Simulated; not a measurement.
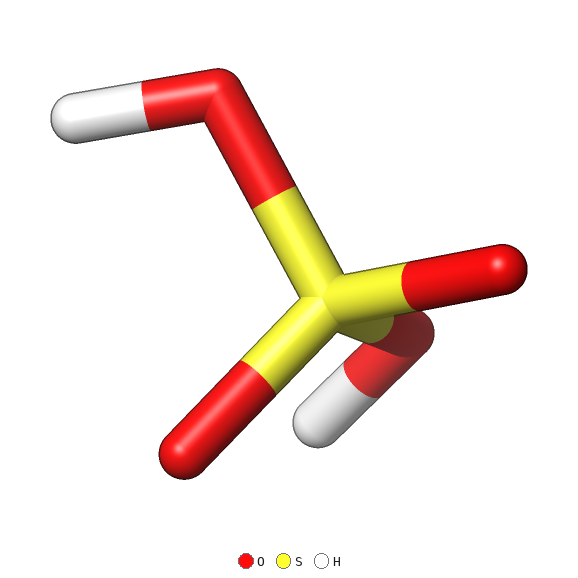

Starting geometry of the run.

The calculation was set up as follows.

```yaml
crystal:
  periodic: [false, false, false]
  atoms:
    - {symbol: O, position_ang: [0.379230, -1.582072, 0.852285]}
    - {symbol: S, position_ang: [-0.025418, -0.469665, 0.088158]}
    - {symbol: O, position_ang: [-0.940526, -0.546299, -1.002416]}
    - {symbol: O, position_ang: [-0.576193, 0.598568, 1.112667]}
    - {symbol: O, position_ang: [1.295515, 0.221103, -0.435137]}
    - {symbol: H, position_ang: [-1.244067, 1.139651, 0.671224]}
    - {symbol: H, position_ang: [1.111449, 0.638715, -1.286782]}
basis:
  gaussian: {orbitals: "6-31G*"}
hamiltonian: {xc: {name: r2SCAN}}
md: {timestep: 0.5 fs, n_steps: 20, ensemble: nvt_nose_hoover, temperature: 700, initial_velocities: maxwell_boltzmann, seed: 822}
```

Command:

```sh
dft run in.yaml --threads 2 --pin off --events-out ev --progress --plain --max-ram 32768MiB --backend cpu
```

Output (its end):

```
mean field -19048.68075754 eV, -700.0261061799 hartree, gradient 2.5e-5 eV, S^2 0.000000; 1 other end points of the search recorded, 0 dependent functions left out
the calculation of the forces begins
reference -19048.68076247 eV, -700.0261063612 hartree; 25, 25 occupied and 58, 58 virtual orbitals, 846 factors
md step    20: t =    10.00 fs  T =   479.9 K  F+E_penalty+E_count = -19048.68075754 eV  E_kin = 0.310172 eV  conserved = -19048.37085951 eV  (29 SCF iters)
Total energy: -19048.68076247 eV, -700.0261063612 hartree
Atom 0 at     0.351179    -1.614741     0.932357 Å, force     0.088686     1.247984    -1.611707 eV/Å
Atom 1 at    -0.003764    -0.473751     0.070919 Å, force    -1.058239    -1.665292     0.766853 eV/Å
Atom 2 at    -1.017201    -0.524274    -1.018070 Å, force     1.768550    -0.058707     0.535437 eV/Å
Atom 3 at    -0.605240     0.560940     1.119315 Å, force     0.679588     0.478026     1.336783 eV/Å
Atom 4 at     1.389539     0.290503    -0.469258 Å, force    -1.688638    -0.695851    -0.294495 eV/Å
Atom 5 at    -1.269012     1.136664     0.737821 Å, force    -0.483657     0.392691    -0.664662 eV/Å
Atom 6 at     1.078567     0.436298    -1.391473 Å, force     0.693711     0.301149    -0.068209 eV/Å
Dipole moment:    -0.125472     0.678978    -0.366227 e Å
```

Self-consistency was reached.
